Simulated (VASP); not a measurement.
# Potential calculation, with input and output: GaN (part 1 of 2)

GaN (8 atoms in the cell), computed with Kohn-Sham DFT of a periodic cell, PBE, VASP PAW PBE potentials, recommended, no spin polarisation (VASP 6.6.1).

The structure was built on a prototype by a generator; it need not be a known phase.

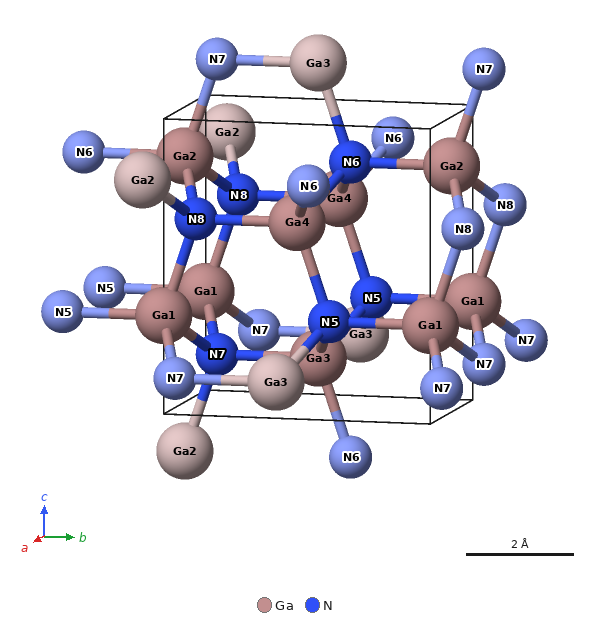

The structure as given in the input (ball-and-stick view of the cell of the calculation, seen slightly off an axis; neighbours outside the cell are drawn fainter; atoms are numbered from 1 in the order of the input). An atom can appear more than once, as a periodic image. Near neighbours in the periodic cell (some may lie outside the picture): Ga has 4 N at 1.96 Å; N has 4 Ga at 1.96 Å.

### INCAR
```
SYSTEM = GaN
PREC = Accurate
ENCUT = 520
EDIFF = 1E-7
ISMEAR = 0
SIGMA = 0.02
LREAL = .FALSE.
LASPH = .TRUE.
NELM = 100
ALGO = Fast
ISIF = 2
LWAVE = .FALSE.
LCHARG = .TRUE.
GGA = PE
LVHAR = .TRUE.
KPAR = 8
```

### KPOINTS
```
Automatic mesh
0
G
  8 5 5
  0 0 0
```

### POSCAR
```
GaN                                     
1.0
    3.1943307161      0.0000000000      0.0000000000
    0.0000000000      5.1748157601      0.0000000000
    0.0000000000      0.0000000000      5.6068703454
  Ga              N             
     4     4
Direct
     0.0000000000000000    0.0003176297853359    0.3340828673199672
     0.5000000000000000    0.0003176297853359    0.8340828673199671
     0.5000000000000000    0.5003176297853360    0.1659171326800329
     0.0000000000000000    0.5003176297853360    0.6659171326800329
     0.0000000000000000    0.6216823702146639    0.3342342572812753
     0.5000000000000000    0.6216823702146639    0.8342342572812754
     0.5000000000000000    0.1216823702146639    0.1657657427187246
     0.0000000000000000    0.1216823702146639    0.6657657427187246
```

Command:
```bash
cat potpaw_PBE.64/Ga_d/POTCAR potpaw_PBE.64/N/POTCAR > POTCAR
mpirun -np 8 vasp_std > vasp.out
```

### OSZICAR
```
N       E                     dE             d eps       ncg     rms          rms(c)
DAV:   1     0.789271467351E+03    0.78927E+03   -0.33772E+04  4159   0.312E+03
DAV:   2     0.105939592902E+03   -0.68333E+03   -0.66178E+03  4030   0.718E+02
DAV:   3    -0.437343747171E+02   -0.14967E+03   -0.14478E+03  4542   0.225E+02
DAV:   4    -0.561495062614E+02   -0.12415E+02   -0.12334E+02  4840   0.668E+01
DAV:   5    -0.565705303882E+02   -0.42102E+00   -0.42009E+00  5077   0.125E+01    0.153E+01
RMM:   6    -0.481387350672E+02    0.84318E+01   -0.26735E+01  5363   0.213E+01    0.471E+00
RMM:   7    -0.486652758794E+02   -0.52654E+00   -0.73951E+00  5502   0.112E+01    0.355E+00
RMM:   8    -0.486297993363E+02    0.35477E-01   -0.62689E-01  5307   0.461E+00    0.898E-01
RMM:   9    -0.486274531950E+02    0.23461E-02   -0.15636E-01  6487   0.202E+00    0.628E-01
RMM:  10    -0.486378650683E+02   -0.10412E-01   -0.22487E-01  5480   0.186E+00    0.595E-01
RMM:  11    -0.486281866501E+02    0.96784E-02   -0.36975E-02  5407   0.128E+00    0.165E-01
RMM:  12    -0.486286628175E+02   -0.47617E-03   -0.79451E-03  6108   0.372E-01    0.318E-02
RMM:  13    -0.486288019795E+02   -0.13916E-03   -0.13818E-03  6475   0.161E-01    0.300E-02
RMM:  14    -0.486288548229E+02   -0.52843E-04   -0.52495E-04  6480   0.694E-02    0.335E-02
RMM:  15    -0.486288736431E+02   -0.18820E-04   -0.15071E-04  5797   0.380E-02    0.357E-02
RMM:  16    -0.486288755280E+02   -0.18849E-05   -0.74397E-05  5415   0.313E-02    0.342E-02
RMM:  17    -0.486288622642E+02    0.13264E-04   -0.62651E-05  5467   0.295E-02    0.306E-02
RMM:  18    -0.486288638146E+02   -0.15504E-05   -0.14174E-05  5010   0.156E-02    0.308E-02
RMM:  19    -0.486288648045E+02   -0.98986E-06   -0.36545E-06  4434   0.722E-03    0.289E-02
RMM:  20    -0.486288647009E+02    0.10360E-06   -0.19047E-06  4115   0.430E-03    0.280E-02
RMM:  21    -0.486288647400E+02   -0.39143E-07   -0.61528E-07  3679   0.312E-03
   1 F= -.48628865E+02 E0= -.48628865E+02  d E =-.308843E-16
```

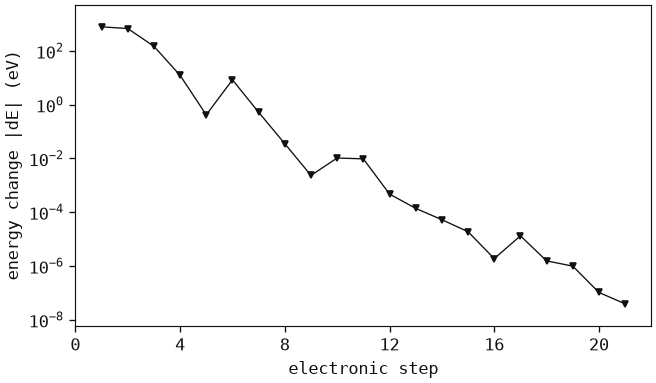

Convergence of the self-consistent field: energy change |dE| against the electronic step. It takes 21 electronic steps. The density is held fixed in the first few steps, and dE rises again when its update begins.

### Parts of OUTCAR
```
SYSTEM = GaN
   PREC = Accurate
   ENCUT = 520
   EDIFF = 1E-7
   ISMEAR = 0
   LREAL = .FALSE.
   LASPH = .TRUE.
   NELM = 100
   ISIF = 2
   GGA = PE

 ion  position               nearest neighbor table
   1  0.000  0.000  0.334-   7 1.96   7 1.96   5 1.96   8 1.96
   2  0.500  0.000  0.834-   8 1.96   8 1.96   6 1.96   7 1.96
   3  0.500  0.500  0.166-   5 1.96   5 1.96   7 1.96   6 1.96
   4  0.000  0.500  0.666-   6 1.96   6 1.96   8 1.96   5 1.96
   5  0.000  0.622  0.334-   3 1.96   3 1.96   1 1.96   4 1.96
   6  0.500  0.622  0.834-   4 1.96   4 1.96   2 1.96   3 1.96
   7  0.500  0.122  0.166-   1 1.96   1 1.96   3 1.96   2 1.96
   8  0.000  0.122  0.666-   2 1.96   2 1.96   4 1.96   1 1.96

  LATTYP: Found a simple orthorhombic cell.
 ALAT       =     3.1943307161
 B/A-ratio  =     1.6200000000
 C/A-ratio  =     1.7552566856

  Lattice vectors:

 A1 = (   3.1943307161,   0.0000000000,   0.0000000000)
 A2 = (   0.0000000000,   5.1748157601,   0.0000000000)
 A3 = (   0.0000000000,   0.0000000000,   5.6068703454)

Analysis of symmetry for initial positions (statically):
=====================================================================
 Subroutine PRICEL returns following result:

  LATTYP: Found a base centered orthorhombic cell.
 ALAT       =     3.1943307161
 B/A-ratio  =     1.7552566856
 C/A-ratio  =     1.6200000000

  Lattice vectors:

 A1 = (   1.5971653581,   0.0000000000,   2.8034351727)
 A2 = (   1.5971653580,   0.0000000000,  -2.8034351727)
 A3 = (   0.0000000000,   5.1748157601,   0.0000000000)

   2 primitive cells build up your supercell.

 Routine SETGRP: Setting up the symmetry group for a
 simple orthorhombic supercell.

 Subroutine GETGRP returns: Found  4 space group operations
 (whereof  2 operations were pure point group operations)
 out of a pool of  8 trial point group operations.

The static configuration has the point symmetry C_1h.
 The point group associated with its full space group is C_2v.

Analysis of symmetry for dynamics (positions and initial velocities):
=====================================================================
 Subroutine PRICEL returns following result:

  LATTYP: Found a base centered orthorhombic cell.
 ALAT       =     3.1943307161
 B/A-ratio  =     1.7552566856
 C/A-ratio  =     1.6200000000

  Lattice vectors:

 A1 = (   1.5971653581,   0.0000000000,   2.8034351727)
 A2 = (   1.5971653580,   0.0000000000,  -2.8034351727)
 A3 = (   0.0000000000,   5.1748157601,   0.0000000000)

   2 primitive cells build up your supercell.

 Routine SETGRP: Setting up the symmetry group for a
 simple orthorhombic supercell.

 Subroutine GETGRP returns: Found  4 space group operations
 (whereof  2 operations were pure point group operations)
 out of a pool of  8 trial point group operations.

The dynamic configuration has the point symmetry C_1h.
 The point group associated with its full space group is C_2v.

 Subroutine INISYM returns: Found  4 space group operations
 (whereof  2 operations are pure point group operations),
 and found     2 'primitive' translations

----------------------------------------------------------------------------------------

                                     Primitive cell

  volume of cell :      46.3410

  direct lattice vectors                    reciprocal lattice vectors
     1.597165358  0.000000000  2.803435173     0.313054624  0.000000000  0.178352617
     1.597165358  0.000000000 -2.803435173     0.313054624  0.000000000 -0.178352617
     0.000000000  5.174815760  0.000000000     0.000000000  0.193243595  0.000000000

  length of vectors
     3.226481977  3.226481977  5.174815760     0.360295508  0.360295508  0.193243595

  position of ions in fractional coordinates (direct lattice)
     0.334082867  0.665917133  0.000317630
     0.665917133  0.334082867  0.500317630
     0.334234257  0.665765743  0.621682370
     0.665765743  0.334234257  0.121682370

  ion indices of the primitive-cell ions
   primitive index   ion index
                 1           1
                 2           4
                 3           5
                 4           8

----------------------------------------------------------------------------------------

 KPOINTS: Automatic mesh

Automatic generation of k-mesh.
 Grid dimensions read from file:
 generate k-points for:    8    5    5

 Generating k-lattice:

  Cartesian coordinates                     Fractional coordinates (reciprocal lattice)
     0.039131828  0.000000000  0.000000000     0.125000000  0.000000000  0.000000000
     0.000000000  0.038648719  0.000000000     0.000000000  0.200000000  0.000000000
     0.000000000  0.000000000  0.035670523     0.000000000  0.000000000  0.200000000

  Length of vectors
     0.039131828  0.038648719  0.035670523

  Shift w.r.t. Gamma in fractional coordinates (k-lattice)
     0.000000000  0.000000000  0.000000000

 Subroutine IBZKPT returns following result:
 ===========================================

 Found     45 irreducible k-points:

 Following reciprocal coordinates:
            Coordinates               Weight
  0.000000  0.000000  0.000000      1.000000
  0.125000  0.000000  0.000000      2.000000
  0.250000  0.000000  0.000000      2.000000
  0.375000  0.000000  0.000000      2.000000
  0.500000  0.000000  0.000000      1.000000
  0.000000  0.200000  0.000000      2.000000
  0.125000  0.200000  0.000000      4.000000
  0.250000  0.200000  0.000000      4.000000
  0.375000  0.200000  0.000000      4.000000
  0.500000  0.200000  0.000000      2.000000
  0.000000  0.400000  0.000000      2.000000
  0.125000  0.400000  0.000000      4.000000
  0.250000  0.400000  0.000000      4.000000
  0.375000  0.400000  0.000000      4.000000
  0.500000  0.400000  0.000000      2.000000
  0.000000  0.000000  0.200000      2.000000
  0.125000  0.000000  0.200000      4.000000
  0.250000  0.000000  0.200000      4.000000
  0.375000  0.000000  0.200000      4.000000
  0.500000  0.000000  0.200000      2.000000
  0.000000  0.200000  0.200000      4.000000
  0.125000  0.200000  0.200000      8.000000
  0.250000  0.200000  0.200000      8.000000
  0.375000  0.200000  0.200000      8.000000
 [... further k-points ...]
   k-points           NKPTS =     45   k-points in BZ     NKDIM =     45   number of bands    NBANDS=     43
   number of dos      NEDOS =    301   number of ions     NIONS =      8
   total plane-waves  NPLWV =  40320
   dimension x,y,z NGX =    24 NGY =   40 NGZ =   42
   dimension x,y,z NGXF=    48 NGYF=   80 NGZF=   84
   ions per type =               4   4
   NGX,Y,Z   is equivalent  to a cutoff of  12.49, 12.85, 12.45 a.u.
   NGXF,Y,Z  is equivalent  to a cutoff of  24.98, 25.70, 24.91 a.u.
 SYSTEM =  GaN
   PREC   = accura    normal or accurate (medium, high low for compatibility)
   ISTART =      0    job   : 0-new  1-cont  2-samecut
   ICHARG =      2    charge: 1-file 2-atom 10-const
   ISPIN  =      1    spin polarized calculation?
   LNONCOLLINEAR =      F non collinear calculations
   LSORBIT =      F    spin-orbit coupling
   LASPH  =      T    aspherical Exc in radial PAW
   ENCUT  =  520.0 eV  38.22 Ry    6.18 a.u.   5.94  9.62 10.43*2*pi/ulx,y,z
   NELM   =    100;   NELMIN=  2; NELMDL= -5     # of ELM steps
   EDIFF  = 0.1E-06   stopping-criterion for ELM
   LREAL  =      F    real-space projection
   EDIFFG = 0.1E-05   stopping-criterion for IOM
   NSW    =      0    number of steps for IOM
   IBRION =     -1    ionic relax: 0-MD 1-quasi-New 2-CG
   NFREE  =      0    steps in history (QN), initial steepest desc. (CG)
   ISIF   =      2    stress and relaxation
   ISYM   =      2    0-nonsym 1-usesym 2-fastsym
   POTIM  = 0.5000    time-step for ionic-motion
   TEBEG  =    0.0;   TEEND  =   0.0 temperature during run
   PSTRESS=    0.0 pullay stress
   NELECT =      72.0000    total number of electrons
   NUPDOWN=      -1.0000    fix difference up-down
   EMIN   =  10.00;   EMAX   =-10.00  energy-range for DOS
   EFERMI =   0.00;   METHOD = LEGACY
   ISMEAR =     0;   SIGMA  =   0.02  broadening in eV -4-tet -1-fermi 0-gaus
   EFERMI_NEDOS =   21; number of points for ismear=-14 and -15
   IALGO  =     68    algorithm
   IMIX   =      4    mixing-type and parameters
     AMIX     =   0.40;   BMIX     =  1.00
     AMIX_MAG =   1.60;   BMIX_MAG =  1.00
  volume/ion in A,a.u.               =      11.59        78.18
  Fermi-wavevector in a.u.,A,eV,Ry     =   1.504945  2.843933 30.815275  2.264859
  Thomas-Fermi vector in A             =   2.615858
   LORBIT       =      0    0 simple, 1 ext, 2 COOP (PROOUT), +10 PAW based schemes
   GGA     = PE    functional components
   LHFCALC =     F    Hartree Fock is set to
   AEXX    =    0.0000 exact exchange contribution
   IVDW    =     0    specifies the selected vdW correction
   LEPSILON=     F    determine dielectric tensor
   LRPA    =     F    only Hartree local field effects (RPA)
 non-spin polarized calculation
 RMM-DIIS sequential band-by-band and
 Gauss-broadening in eV      SIGMA  =   0.02
  energy-cutoff  :      520.00
  volume of cell :       92.68
 maximum number of plane-waves:      2520
 NGX is ok and might be reduce to    24
   NGX = 11   NGY = 19   NGZ = 21

 number of electron      72.0000008 magnetization

 Free energy of the ion-electron system (eV)
  ---------------------------------------------------
  ext. energy  EPLUGINS =         0.00000000
  ---------------------------------------------------
  free energy    TOTEN  =       -48.62886474 eV

  energy without entropy =      -48.62886474  energy(sigma->0) =      -48.62886474

 E-fermi :   5.2902     XC(G=0): -11.5932     alpha+bet :-13.2156
```

Cost: the VASP run behind this (8 atoms in its input) took 30 s of wall time on 8 MPI ranks of AMD EPYC 9R45 (Zen 5). The host was shared, so the time is rough.
